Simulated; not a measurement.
## Meshes and cutoff for the phonons of LiF (Griceite, Fm-3m)

Aim: how dense must the meshes and how high the cutoff be for the phonons of LiF (Griceite, Fm-3m)?

Program: an electronic-structure code. Level of theory: DFT LDA, scalar-relativistic, plane waves, PAW. Results are calculated unless marked as measured.

### Step 1. Starting point

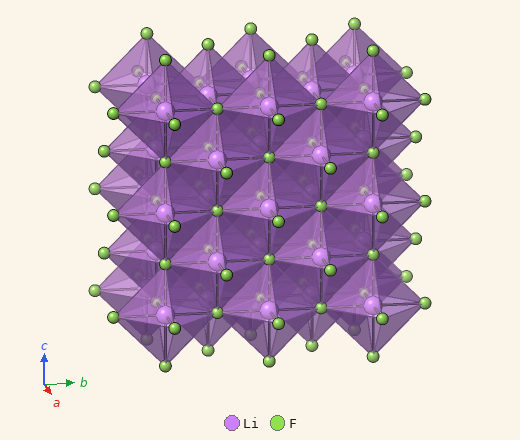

The starting structure, seen slightly off an axis (lithium purple, fluorine green). 1×2×2 cells are drawn. This picture shows the conventional cell, with its axes. Some periodic images of atoms are drawn too.

### Step 2. Tight relaxation

Phonons need a cell at rest on their own settings, so the relaxation is repeated with tight tolerances on forces and stress, using the mesh and the filling of the phonon run that follows.

Contents of input.yaml:

```yaml
crystal:
  lattice:
    - [0.0, 1.9544544205, 1.9544544205]
    - [1.9544544205, 0.0, 1.9544544205]
    - [1.9544544205, 1.9544544205, 0.0]
  atoms:
    - { symbol: Li, position: [0.0, 0.0, 0.0] }
    - { symbol: F, position: [0.5, 0.5, 0.5] }
kpoints:
  mp_grid: { grid: [12, 12, 12] }
hamiltonian:
  xc: lda
scf:
  occupations: { method: fixed }
output:
  forces: true
  stress: true
  eigenvalues: true
relax:
  adjacent_minimum: "off"
  f_tol: 0.001
  max_steps: 60
  cell: { stress_tol: 0.01 }
```

The run is started by

```
dft run input.yaml --threads 4 --pin off --max-ram 7168MiB --backend cpu --events-out ev --progress --plain --runs-dir out
```

Numbers of over 12 decimals in the logs are rounded to 6 here.

The log of the run:

```text
Engine: dft, aarch64-unknown-linux-gnu
Pseudopotentials: kind: paw
Pseudopotential: Li, paw, valence charge 3, recommended cutoff 420 eV (normal), Li.paw
Pseudopotential: F, paw, valence charge 7, recommended cutoff 420 eV (normal), F.paw
Functional definition: SPW92
  exchange = slater_x
  correlation = pw_c
Crystal: 2 atoms, lattice volume = 14.932 Å³
Basis set: ecut = 420 eV, 283 PW (Γ)
[...]
--- Relaxed structure (1 steps of the walk, 1 accepted, 1 SCFs on fresh bases) ---
  F+E_penalty+E_count = -998.69694045 eV   max|allowed force component| = 4.345e-29 eV/Å   (the final SCF, on the basis selected at the relaxed cell)
  cell:  # Å, volume = 14.9316 Å³
    - [0.0, 1.9544544205, 1.9544544205]
    - [1.9544544205, 0.0, 1.9544544205]
    - [1.9544544205, 1.9544544205, 0.0]
  atoms:
    - { symbol: Li, position: [0.0, 0.0, 0.0] }
    - { symbol: F, position: [0.500000, 0.500000, 0.500000] }
[key lines of the parts left out:]
SCF converged after 4 iterations
Free energy (F): -998.696940 eV
Fermi energy:    1.350763 eV
P = ⅓ Tr σ = -0.0052 GPa (-0.052 kbar)
```

Elapsed: 0.62 s, on 4 threads of Arm Neoverse V1, shared host; peak memory 0.26 GiB; 1.8 s of CPU time.

Little changed from the start: no atom moved by 0.005 Å and no cell edge by 0.1 %.

Numbers from this step:

| Property | Result |
| --- | --- |
| pressure | -0.005168 GPa |
| gap on the k-mesh | 9.697 eV |
| volume per atom | 7.466 Å³ |
| direct gap on mesh | 9.697 eV |

The forces vanish by symmetry and the pressure is -0.005 GPa, within the tolerances set. The cell now holds 7.47 Å³/atom.

### Step 3. Response at finite wavevector

Stability and thermal properties need the whole zone. Linear response on a 4×4×4 q mesh gives force constants as far as a supercell of that size would, and the tensors from the zone-centre run are typed in so that the long-range dipole term is interpolated apart.

input.yaml, the sections that differ from step 2:

```yaml
output:
  eigenvalues: true
phonons:
  method: dfpt
  qmesh: [4, 4, 4]
  temperatures: { t_max: 1000, t_step: 50 }
  qpath:
    path:
      - [[0.0, 0.0, 0.0], [0.5, 0.0, 0.5], [0.625, 0.25, 0.625]]
      - [[0.375, 0.375, 0.75], [0.0, 0.0, 0.0], [0.5, 0.5, 0.5], [0.5, 0.25, 0.75], [0.5, 0.0, 0.5]]
    npoints: 10
  non_analytic_term:
    high_frequency_dielectric_tensor: [[2.1182, 0.0, 0.0], [0.0, 2.1182, 0.0], [0.0, 0.0, 2.1182]]
    born_effective_charges:
      - { species: Li, tensor: [[1.0405, 0.0, 0.0], [0.0, 1.0405, 0.0], [0.0, 0.0, 1.0405]] }
      - { species: F, tensor: [[-1.0405, 0.0, 0.0], [0.0, -1.0405, 0.0], [0.0, 0.0, -1.0405]] }
    source: "zone-centre run at this cell"
# crystal, kpoints, hamiltonian, scf: as in step 2
# relax: removed
```

The log of the run:

```text
[...]
Crystal: 2 atoms, lattice volume = 14.932 Å³
Basis set: ecut = 420 eV, 283 PW (Γ), exchange–correlation on 40×40×40 points (8 copies of the dense FFT grid, shifted against one another)
Bands: 9, of which v1, the nominal top of the filled ones, is band 5 counted from 1 (4 counted from 0)
Symmetry: 48 space group operations
k-points: 72 of 1728
[...]
SCF iter   1: F=—  HF=-998.718436 eV  |F-HF|=—  |Δ(HF+E_count)|=         —  Δρ=2.24e-2  dr2=5.00e-2  ethr=1.77e-3  ⟨swp⟩=3.9  Hψ=3520  notcnv=0  defer=122
[...]
SCF iter   7: F=-998.696941 eV  HF=-998.696941 eV  |F-HF|=2.05e-12  |Δ(HF+E_count)|=  2.01e-10  Δρ=2.13e-7  dr2=2.94e-12  ethr=1.00e-12  ⟨swp⟩=5.8  Hψ=2936  notcnv=0
SCF 1 converged in 7 iterations: F = -998.696941 eV  dr2 = 2.94e-12
[...]
NSCF: frozen V_eff on 72 k-points
[...]
DFPT response loops at q = (0, 0, 0) (fractional): preconditioner auto → none (the input reference at scf.mixing.eps_inf says where Resta's filter doesn't serve); β = 0.50; Broyden in place of MSR1
[...]
SCF converged after 7 iterations
Free energy (F): -998.696941 eV
[...]
Internal energy: -998.696941 eV  (E = F + TS)
E sigma→0 (E₀):  -998.696941 eV
Fermi energy:    1.350765 eV
[...]
--- Band table (eV; the first three rows and the last of 72) ---
[...]
--- Phonons (Γ-DFPT): 2 representative perturbations + reference (Σ response iterations 7) ---
  ASR residual: 7.296e-5 → 0.000e0 eV/Å²; symmetrization residual: 5.891e-7 eV/Å²
  ASR residual per site (eV/Å²): 1.68e-5 7.30e-5
  Γ frequencies (cm⁻¹): 0.00 0.00 0.00 339.20 339.20 339.20
--- Phonons (arbitrary-q DFPT): 8 irreducible q on the 4×4×4 mesh ---
  q = [0.0000, 0.0000, 0.0000] (star 1, of the zone-centre solve; hermiticity 5.48e-7, symmetrization 1.05e-13): -0.00 0.00 0.00 339.20 339.20 339.20
  q = [0.0000, 0.0000, 0.2500] (star 8, 2 solved perturbations on 936 of 1728 k-point pairs; hermiticity 7.83e-8, symmetrization 1.35e-13): 154.07 154.07 269.06 333.08 333.08 651.42
[...]
q = [0.0000, 0.2500, 0.2500] (star 6, 4 solved perturbations in 1608 linear systems a pass and spin channel, the states on 510 of 1728 k-point pairs; hermiticity 3.33e-8, symmetrization 5.21e-14): 183.32 183.32 279.08 357.87 357.87 577.93
[...]
sum rule: each row above includes the acoustic sum rule's correction from the zone centre's row sums; it moved no ω² by more than (1.02 cm⁻¹)²
  mesh force constants: q→R imaginary residual 1.44e-18; ASR residual 7.296e-5 → 0.000e0 eV/Å²; symmetrization residual 1.776e-15 eV/Å²
  interpolated dispersion: 63 rows × 6 modes
  density of states and harmonic sums: on the 28×28×28 q-mesh, interpolated from the force constants of a 4×4×4 supercell (with the dipole–dipole term of supplied tensors)
  largest difference from the sums on the solved wave vectors: F 8.28e-3 eV, S 1.24e-5 and C_V 3.95e-6 eV/K
  zero-point energy: 0.129137 eV/cell   skipped modes (ω ≤ 0): 3   left out of the sums: 2.28e-5 of the cell's modes: C_V's classical limit lies that fraction below 3 k_B per atom; for a crystal, a wire or a layer, F and S can be off by more, and a phonons.interpolated_qmesh denser along its periods is the remedy for the sampling
```

Run time: 37 s. Hardware: 4 threads; peak memory 0.81 GiB.

Numbers from this step:

```yaml
sum_rule_residual_before_enforcement: 7.30e-5 eV/Å²
lowest_frequency_on_the_path: 0 cm⁻¹
point_group: m-3m
highest_frequency_on_the_path_or_at_a_solved_wavevector: 668.1 cm⁻¹
mean_frequency: 347.2 cm⁻¹
debye_temperature_second_moment: 679 K
logarithmic_mean_frequency: 328 cm⁻¹
highest_optical_mode_at_the_zone_centre_no_lo_to_term: 339.2 cm⁻¹
lowest_optical_zone_centre_mode: 339.2 cm⁻¹
lowest_mode_on_the_q_mesh_acoustic_modes_at_gamma_apart: 154.1 cm⁻¹
zero_point_energy_per_atom: 64.57 meV
heat_capacity_at_300_k: 19.71 J/(mol atoms K)
vibrational_entropy_at_300_k: 16.53 J/(mol atoms K)
```

Frequencies (cm⁻¹) solved at each irreducible wavevector; negative means imaginary. Frequencies by wavevector, by row:

| q in reciprocal lattice units | star | mode 1 | mode 2 | mode 3 | mode 4 | mode 5 | mode 6 |
| --- | --- | --- | --- | --- | --- | --- | --- |
| 0 0 0 | 1 | 0 | 0 | 0 | 339.2 | 339.2 | 339.2 |
| 0 0 0.25 | 8 | 154.1 | 154.1 | 269.1 | 333.1 | 333.1 | 651.4 |
| 0 0 -0.5 | 4 | 230.9 | 230.9 | 316.9 | 316.9 | 397.9 | 624.9 |
| 0 0.25 0.25 | 6 | 183.3 | 183.3 | 279.1 | 357.9 | 357.9 | 577.9 |
| 0 0.25 -0.5 | 24 | 241.1 | 288.4 | 349.1 | 360.6 | 379.6 | 528.4 |
| 0 0.25 -0.25 | 12 | 226.3 | 277.9 | 319.9 | 338 | 388.9 | 566.1 |
| 0 -0.5 -0.5 | 3 | 253.1 | 253.1 | 376 | 376.3 | 376.3 | 481.9 |
| 0.25 -0.5 -0.25 | 6 | 289.5 | 333.5 | 333.5 | 396.6 | 425.1 | 425.1 |

Interpolated from a 4×4×4 q mesh, with the LO-TO term (at Γ the limit along the path; where Γ stands inside the path, tables give the limit on arrival). The phonon branches at the labelled points (cm⁻¹):

```csv
point,branch 1,branch 2,branch 3,branch 4,branch 5,branch 6
Γ,0,0,0,339,339,668
X,253,253,376,376,376,482
U,254,325,355,356,443,450
jump to K,254,325,355,356,443,450
Γ,0,0,0,339,339,668
L,231,231,317,317,398,625
W,290,334,334,397,425,425
X,253,253,376,376,376,482
```

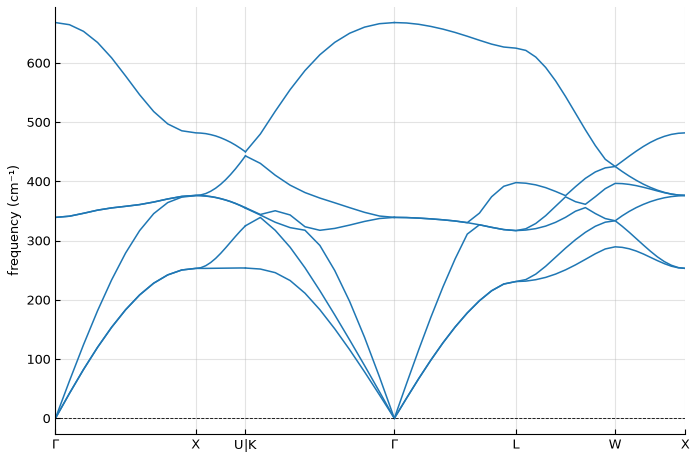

Phonon branches along the path.

Symmetry leaves 8 wavevectors to solve. The lowest mode among them, the acoustic zeros apart, lies at q = (0, 0, 0.25) and is real, 154 cm⁻¹.

### Step 4. Another q mesh, q mesh 2×2×2

The q mesh is changed to 2×2×2, to see how far the force constants must reach.

Edit input.yaml of step 3 so:

```diff
@@ -18,3 +18,3 @@
   method: dfpt
-  qmesh: [4, 4, 4]
+  qmesh: [2, 2, 2]
   temperatures: { t_max: 1000, t_step: 50 }
```

The log of the run:

```text
[...]
Crystal: 2 atoms, lattice volume = 14.932 Å³
Basis set: ecut = 420 eV, 283 PW (Γ), exchange–correlation on 40×40×40 points (8 copies of the dense FFT grid, shifted against one another)
Bands: 9, of which v1, the nominal top of the filled ones, is band 5 counted from 1 (4 counted from 0)
Symmetry: 48 space group operations
k-points: 72 of 1728
[...]
SCF iter   1: F=—  HF=-998.718436 eV  |F-HF|=—  |Δ(HF+E_count)|=         —  Δρ=2.24e-2  dr2=5.00e-2  ethr=1.77e-3  ⟨swp⟩=3.9  Hψ=3520  notcnv=0  defer=122
[...]
SCF iter   7: F=-998.696941 eV  HF=-998.696941 eV  |F-HF|=2.05e-12  |Δ(HF+E_count)|=  2.01e-10  Δρ=2.13e-7  dr2=2.94e-12  ethr=1.00e-12  ⟨swp⟩=5.8  Hψ=2936  notcnv=0
SCF 1 converged in 7 iterations: F = -998.696941 eV  dr2 = 2.94e-12
[...]
SCF converged after 7 iterations
Free energy (F): -998.696941 eV
[...]
Internal energy: -998.696941 eV  (E = F + TS)
E sigma→0 (E₀):  -998.696941 eV
Fermi energy:    1.350765 eV
[...]
--- Band table (eV; the first three rows and the last of 72) ---
[...]
ASR residual: 7.296e-5 → 0.000e0 eV/Å²; symmetrization residual: 5.891e-7 eV/Å²
  ASR residual per site (eV/Å²): 1.68e-5 7.30e-5
  Γ frequencies (cm⁻¹): 0.00 0.00 0.00 339.20 339.20 339.20
--- Phonons (arbitrary-q DFPT): 3 irreducible q on the 2×2×2 mesh ---
[...]
interpolated dispersion: 63 rows × 6 modes
[...]
```

Run time: 6.2 s. Hardware: 4 threads; peak memory 0.43 GiB.

Numbers from this step:

- mean frequency: 347.5 cm⁻¹
- lowest mode on the q mesh (acoustic modes at Γ apart): 230.9 cm⁻¹

Frequencies (cm⁻¹) solved at each irreducible wavevector; negative means imaginary. Frequencies by wavevector, by row:

```csv
q in reciprocal lattice units,star,mode 1,mode 2,mode 3,mode 4,mode 5,mode 6
0 0 0,1,0,0,0,339.2,339.2,339.2
0 0 -0.5,4,230.9,230.9,316.9,316.9,397.9,624.9
0 -0.5 -0.5,3,253.1,253.1,376,376.3,376.3,481.9
```

Interpolated from a 2×2×2 q mesh, rough between the solved points, with the LO-TO term (at Γ the limit along the path; where Γ stands inside the path, tables give the limit on arrival). The phonon branches at the labelled points (cm⁻¹):

| point | branch 1 | branch 2 | branch 3 | branch 4 | branch 5 | branch 6 |
| --- | --- | --- | --- | --- | --- | --- |
| Γ | 0 | 0 | 0 | 339 | 339 | 668 |
| X | 253 | 253 | 376 | 376 | 376 | 482 |
| U | 247 | 317 | 350 | 350 | 448 | 456 |
| jump to K | 247 | 317 | 350 | 350 | 448 | 456 |
| Γ | 0 | 0 | 0 | 339 | 339 | 668 |
| L | 231 | 231 | 317 | 317 | 398 | 625 |
| W | 283 | 326 | 326 | 390 | 432 | 432 |
| X | 253 | 253 | 376 | 376 | 376 | 482 |

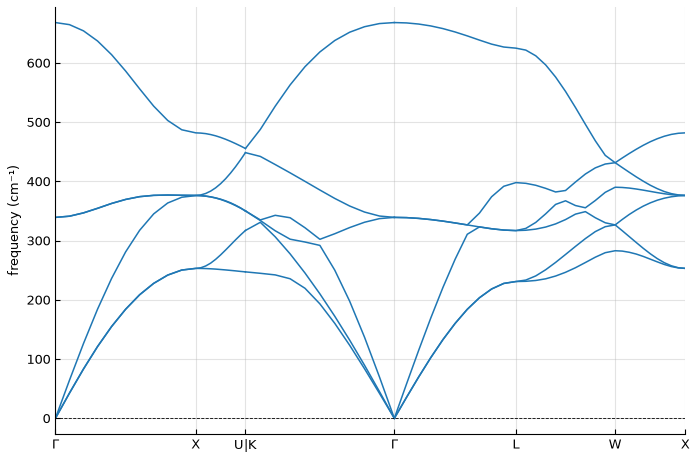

Phonon branches along the path.

The mean frequency is 347.5 cm⁻¹, +0.3 cm⁻¹ against the base run.

On this path the spectrum ends at 668 cm⁻¹ (at Γ). No branch goes imaginary on this path.

### Step 5. Another q mesh, q mesh 3×3×3

The q mesh is changed to 3×3×3, to see how far the force constants must reach.

Edit input.yaml of step 4 so:

```diff
@@ -18,3 +18,3 @@
   method: dfpt
-  qmesh: [2, 2, 2]
+  qmesh: [3, 3, 3]
   temperatures: { t_max: 1000, t_step: 50 }
```

The log of the run:

```text
[...]
Crystal: 2 atoms, lattice volume = 14.932 Å³
Basis set: ecut = 420 eV, 283 PW (Γ), exchange–correlation on 40×40×40 points (8 copies of the dense FFT grid, shifted against one another)
Bands: 9, of which v1, the nominal top of the filled ones, is band 5 counted from 1 (4 counted from 0)
Symmetry: 48 space group operations
k-points: 72 of 1728
[...]
E sigma→0 (E₀):  -998.696941 eV
Fermi energy:    1.350765 eV
[...]
--- Band table (eV; the first three rows and the last of 72) ---
[...]
ASR residual: 7.296e-5 → 0.000e0 eV/Å²; symmetrization residual: 5.891e-7 eV/Å²
  ASR residual per site (eV/Å²): 1.68e-5 7.30e-5
  Γ frequencies (cm⁻¹): 0.00 0.00 0.00 339.20 339.20 339.20
--- Phonons (arbitrary-q DFPT): 4 irreducible q on the 3×3×3 mesh ---
[...]
interpolated dispersion: 63 rows × 6 modes
[...]
[key lines of the parts left out:]
SCF converged after 7 iterations
Free energy (F): -998.696941 eV
```

Elapsed: 17 s, on 4 threads; peak memory 0.56 GiB.

Frequencies (cm⁻¹) solved at each irreducible wavevector; negative means imaginary. Frequencies by wavevector, by row:

```
q in reciprocal lattice units  star  mode 1  mode 2  mode 3  mode 4  mode 5  mode 6
                        0 0 0     1       0       0       0   339.2   339.2   339.2
                   0 0 0.3333     8   192.9   192.9   327.2   327.2   335.8   640.1
              0 0.3333 0.3333     6   221.9   221.9   336.6   367.1   367.1   529.1
             0 0.3333 -0.3333    12     252   336.5   338.3   344.8   429.2   484.3
```

The mean frequency is 347.1 cm⁻¹, -0.1 cm⁻¹ against the base run.

### Step 6. Another q mesh, q mesh 6×6×6

The q mesh is changed to 6×6×6, to see how far the force constants must reach.

Edit input.yaml of step 5 so:

```diff
@@ -18,3 +18,3 @@
   method: dfpt
-  qmesh: [3, 3, 3]
+  qmesh: [6, 6, 6]
   temperatures: { t_max: 1000, t_step: 50 }
```

The log of the run:

```text
[...]
Crystal: 2 atoms, lattice volume = 14.932 Å³
Basis set: ecut = 420 eV, 283 PW (Γ), exchange–correlation on 40×40×40 points (8 copies of the dense FFT grid, shifted against one another)
Bands: 9, of which v1, the nominal top of the filled ones, is band 5 counted from 1 (4 counted from 0)
Symmetry: 48 space group operations
k-points: 72 of 1728
[...]
E sigma→0 (E₀):  -998.696941 eV
Fermi energy:    1.350765 eV
[...]
--- Band table (eV; the first three rows and the last of 72) ---
[...]
ASR residual: 7.296e-5 → 0.000e0 eV/Å²; symmetrization residual: 5.891e-7 eV/Å²
  ASR residual per site (eV/Å²): 1.68e-5 7.30e-5
  Γ frequencies (cm⁻¹): 0.00 0.00 0.00 339.20 339.20 339.20
--- Phonons (arbitrary-q DFPT): 16 irreducible q on the 6×6×6 mesh ---
[...]
interpolated dispersion: 63 rows × 6 modes
[...]
[key lines of the parts left out:]
SCF converged after 7 iterations
Free energy (F): -998.696941 eV
```

The job ended after 1.9 min (4 threads; peak memory 0.81 GiB; 7.4 min of CPU time).

The mean frequency is 347.2 cm⁻¹, +0.0 cm⁻¹ against the base run.

### Step 7. The series together

Times are for 4 threads of Arm Neoverse V1, shared host. The series side by side:

```
no.  q mesh    k-mesh  mean frequency (cm⁻¹)  lowest frequency on the path (cm⁻¹)     time  memory (GiB)
  1   2×2×2  12×12×12                  347.5                                    0    6.2 s          0.43
  2   3×3×3  12×12×12                  347.1                                    0     17 s          0.56
  3   6×6×6  12×12×12                  347.2                                    0  1.9 min          0.81
```

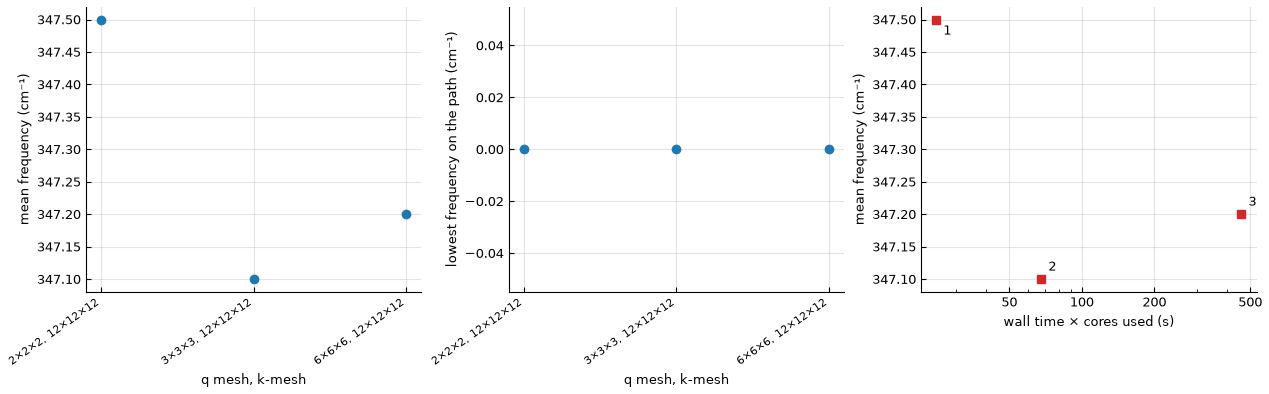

The series as plots; the last panel sets the first result against cost, with the runs numbered as in the table.

The phonon density of states has structure finer than the step of the table below, so its rows give means over 50 cm⁻¹, whole bins alone (the curve runs from 5 to 665 cm⁻¹). Peaks (cm⁻¹: height): 2×2×2, 12×12×12 245.0: 0.0281, 355.0: 0.0413; 3×3×3, 12×12×12 255.0: 0.0245, 365.0: 0.0503; 6×6×6, 12×12×12 255.0: 0.0254, 355.0: 0.0461.

The runs together. The phonon density of states by wavenumber; means over each step; values in 1/cm⁻¹/cell:

| wavenumber (cm⁻¹) | 2×2×2, 12×12×12 | 3×3×3, 12×12×12 | 6×6×6, 12×12×12 |
| --- | --- | --- | --- |
| 50 | 2.7e-4 | 3.6e-4 | 3.1e-4 |
| 100 | 0.00116 | 0.00142 | 0.00129 |
| 150 | 0.00317 | 0.00349 | 0.00335 |
| 200 | 0.00884 | 0.00832 | 0.00849 |
| 250 | 0.0215 | 0.0200 | 0.0200 |
| 300 | 0.0164 | 0.0147 | 0.0140 |
| 350 | 0.0336 | 0.0387 | 0.0397 |
| 400 | 0.0138 | 0.0127 | 0.0122 |
| 450 | 0.00292 | 0.00315 | 0.00273 |
| 500 | 0.00470 | 0.00428 | 0.00502 |
| 550 | 0.00499 | 0.00477 | 0.00499 |
| 600 | 0.00575 | 0.00544 | 0.00532 |

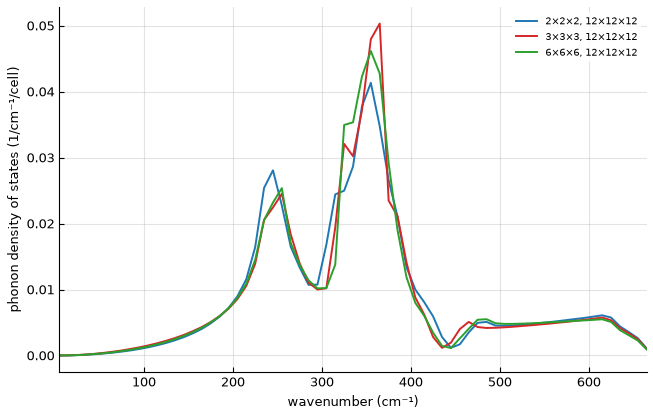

Phonon density of states, plotted against wavenumber.

The runs together, line C_V. Table of C_V by temperature; values in J/mol-atom/K:

| temperature (K) | 2×2×2, 12×12×12 | 3×3×3, 12×12×12 | 6×6×6, 12×12×12 |
| --- | --- | --- | --- |
| 0 | 0 | 0 | 0 |
| 50 | 0.777 | 0.81 | 0.784 |
| 100 | 5.79 | 5.76 | 5.75 |
| 150 | 11.4 | 11.3 | 11.3 |
| 200 | 15.3 | 15.3 | 15.3 |
| 250 | 18.0 | 18.0 | 18.0 |
| 300 | 19.7 | 19.7 | 19.7 |
| 350 | 20.9 | 20.9 | 20.9 |
| 400 | 21.7 | 21.7 | 21.7 |
| 450 | 22.3 | 22.4 | 22.4 |
| 500 | 22.8 | 22.8 | 22.8 |
| 550 | 23.2 | 23.2 | 23.2 |
| 600 | 23.4 | 23.4 | 23.4 |
| 650 | 23.6 | 23.6 | 23.6 |
| 700 | 23.8 | 23.8 | 23.8 |
| 750 | 23.9 | 24.0 | 24.0 |
| 800 | 24.1 | 24.1 | 24.1 |
| 850 | 24.2 | 24.2 | 24.2 |
| 900 | 24.2 | 24.2 | 24.2 |
| 950 | 24.3 | 24.3 | 24.3 |
| 1000 | 24.4 | 24.4 | 24.4 |

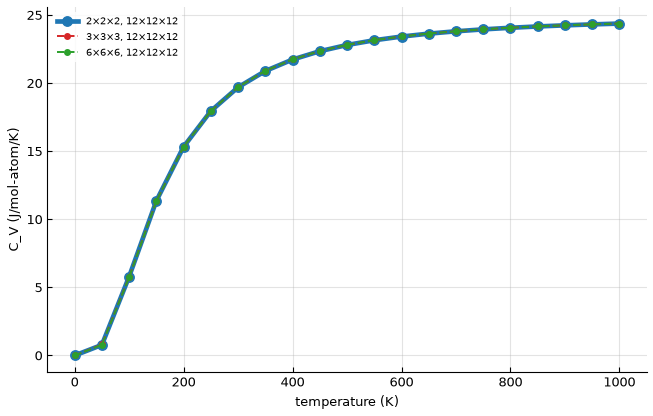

C_V against temperature.

(Part 1 of 3 ends here.)

[Logs are printed without paths, hosts, clocks, repeated set-up lines and the standing remarks that a program may print on its own settings, such as how far it seeks lower states.]

[Hosts, paths, dates, database ids (printed as entryN), source tags and the programs' standing remarks are cut or masked in the printed files.]
